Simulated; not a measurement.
**La2AlN2: one candidate of a structure search**

Where does this trial cell of La2AlN2 go when cell and atoms are let free?

Method: DFT PBE, scalar-relativistic, plane waves, PAW.

## Step 1: Starting point

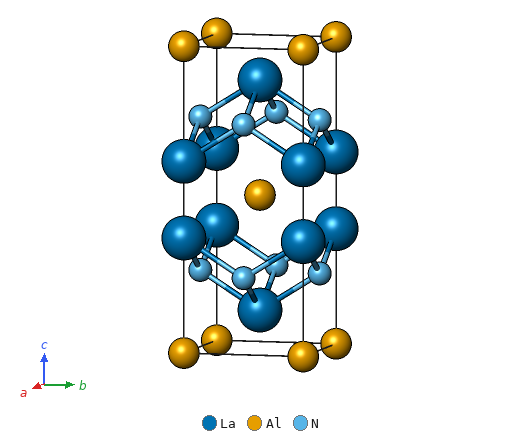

Start, viewed slightly off an axis; lanthanum blue, aluminium amber, nitrogen blue. Atoms on the faces are drawn again on the opposite ones. The cell drawn here is the conventional one.

Coordinates:

```xyz
5
Lattice="-2.0942 2.0942 5.2209 2.0942 -2.0942 5.2209 2.0942 2.0942 -5.2209" Properties=species:S:1:pos:R:3 pbc="T T T"
La    0.0000    0.0000    3.9157
La    0.0000    0.0000    6.5262
Al    0.0000    0.0000    0.0000
N     0.0000    2.0942    2.6105
N     2.0942    0.0000    2.6105
```

The cell is invented: species swapped into a database cell of TmGe2Rh2 (I4/mmm, No. 139), with Al on the Tm sites, La on the Ge sites and N on the Rh sites. The dimensions are guesses.

## Step 2: Probe: one point on a coarse mesh

input.yaml

```yaml
crystal:
  lattice:
    - [-2.09424923, 2.09424923, 5.22093252]
    - [2.09424923, -2.09424923, 5.22093252]
    - [2.09424923, 2.09424923, -5.22093252]
  atoms:
    - { symbol: La, position: [0.375, 0.375, 0.0] }
    - { symbol: La, position: [0.625, 0.625, 0.0] }
    - { symbol: Al, position: [0.0, 0.0, 0.0] }
    - { symbol: "N", position: [0.75, 0.25, 0.5] }
    - { symbol: "N", position: [0.25, 0.75, 0.5] }
basis:
  ecutwfc: 420
kpoints:
  mp_grid: { grid: [6, 6, 6] }
hamiltonian:
  xc: pbe
scf:
  occupations: { method: gaussian, width: 0.1 }
  lower_state_search: "off"
output:
  forces: true
  stress: true
  eigenvalues: true
```

The run is started by

```bash
dft run input.yaml --threads 1 --pin off --max-ram 2560MiB --backend cpu --events-out ev --progress --plain --runs-dir out
```

What it wrote, cut to the lines that bear on the results:

```text
Warning: RAYON_NUM_THREADS=1 ignored (pool sized by the plan → 1); use --threads N
[...]
Pseudopotentials: kind: paw
Pseudopotential: La, paw, valence charge 11, recommended cutoff 420 eV (normal), La.paw
Pseudopotential: Al, paw, valence charge 3, recommended cutoff 420 eV (normal), Al.paw
Pseudopotential: N, paw, valence charge 5, recommended cutoff 420 eV (normal), N.paw
Functional definition: PBE
[...]
Crystal: 5 atoms, lattice volume = 91.594 Å³
Basis set: ecut = 420 eV, 1733 PW (Γ), FFT grids on a1+a3, a2+a3, a3, exchange–correlation on 60×60×90 points (8 copies of the dense FFT grid, shifted against one another)
Bands: 23, of which v1, the nominal top of the filled ones, is band 18 counted from 1 (17 counted from 0)
[...]
SCF converged after 7 iterations
Free energy (F): -13805.870875 eV
[...]
E sigma→0 (E₀):  -13805.861323 eV
Entropy (-TS):   -0.019104 eV (-3.821 meV/atom)
Fermi energy:    10.835206 eV
[...]
--- Forces (eV/Å), atoms counted from 1 ---
  atom   1  La     0.00000000     0.00000000    -8.31301474
  atom   2  La     0.00000000     0.00000000     8.31301474
  atom   3  Al     0.00000000    -0.00000000     0.00000000
  atom   4  N     -0.00000000    -0.00000000     0.00000000
  atom   5  N      0.00000000    -0.00000000     0.00000000
[...]
--- Stress (GPa, compression-positive) ---
        2.139862       0.000000       0.000000
        0.000000       2.139862       0.000000
        0.000000       0.000000      14.882970
  P = ⅓ Tr σ = 6.3876 GPa (63.876 kbar)
--- Band table (eV; the first three rows and the last of 30) ---
[... band rows left out ...]
[...]
```

It took 8.9 s on 1 thread of Intel Xeon at 2.50GHz (Skylake/Cascade Lake), shared host; peak memory 0.4 GiB.

The probe gives pressure 6.4 GPa, largest force 8.31 eV/Å, gap on this mesh none (metal). A cheap, loose relaxation comes first.

(Continued in part 2 of 4.)
